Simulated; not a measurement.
## Single-point calculation of H2O

H2O, computed with RKS B2PLYP/def2-TZVPPD.

The geometry comes from this level: PBE0-D4/def2-TZVPPD.

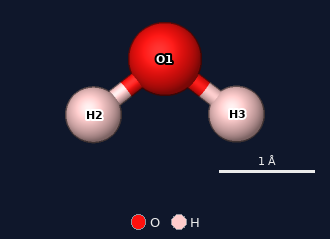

The structure (ball-and-stick view, seen on its broad side; atoms are numbered from 1 in the order of the input). Bond lengths as drawn: H–O 0.96 Å.

### Input
```yaml
crystal:
  periodic: [false, false, false]
  atoms:
    - { symbol: O, position_ang: [0.00204847, 0.0735796, -0.00058939] }
    - { symbol: H, position_ang: [-0.77339944, -0.48910281, -0.00100558] }
    - { symbol: H, position_ang: [0.74511098, -0.53114678, 0.00915497] }
basis:
  gaussian: { orbitals: def2-TZVPPD.json }
hamiltonian:
  xc: { name: B2PLYP }
```

Launched with:
```bash
dft run input.yaml --threads 2 --pin off --max-ram 5120MiB --backend cpu --events-out ev --progress --plain --runs-dir out
```

### What the program printed
```
Engine: dft, x86_64-unknown-linux-gnu
Functional definition: B2PLYP
  parameter a = 0.53
  parameter c = 0.27
  exchange = (1 - a)*b88_x + a*exact_x
  correlation = (1 - c)*lyp_c + c*(mp2_os + mp2_ss)
427 factors; integrals over basis functions are off by at most 1.0e-3 eV
mean field evaluation 1: about -2074.0552 eV, gradient 4.4e1 eV
mean field evaluation 2: about -2074.0560 eV, gradient 4.4e1 eV
mean field evaluation 4: about -2077.0931 eV, gradient 1.2e0 eV
mean field evaluation 8: about -2077.0968 eV, gradient 6.4e-3 eV
mean field -2077.09682289 eV, -76.3319003344 hartree, gradient 5.5e-6 eV, S^2 0.000000; 0 other end points of the search recorded, 0 dependent functions left out
1 core orbitals not correlated: weight in the atoms' cores, before any rotation towards them, 1.000 or more for the frozen orbitals, at most 0.000 for the correlated occupied ones
reference -2077.09693891 eV, -76.3319045981 hartree; 4, 4 occupied and 69, 69 virtual orbitals, 427 factors
second order -8.52064778 eV of doubles, -0.00000000 eV of singles
Total energy: -2079.39751381 eV, -76.4164491663 hartree
```

### Summary

```json
{"quantity": "outcome", "value": "converged"}
{"quantity": "total energy", "value": "−2079.3975 eV"}
{"quantity": "mean-field energy", "value": "−2077.0969 eV"}
{"quantity": "SCF solution under orbital rotations", "value": "stable"}
{"quantity": "hardware", "value": "2 threads of Oxide Virtual Turin-like (Zen 5), 32 GiB of memory available, shared host"}
{"quantity": "wall time", "value": "0.83 s (CPU time 1.3 s)"}
{"quantity": "peak memory", "value": "0.098 GiB"}
```
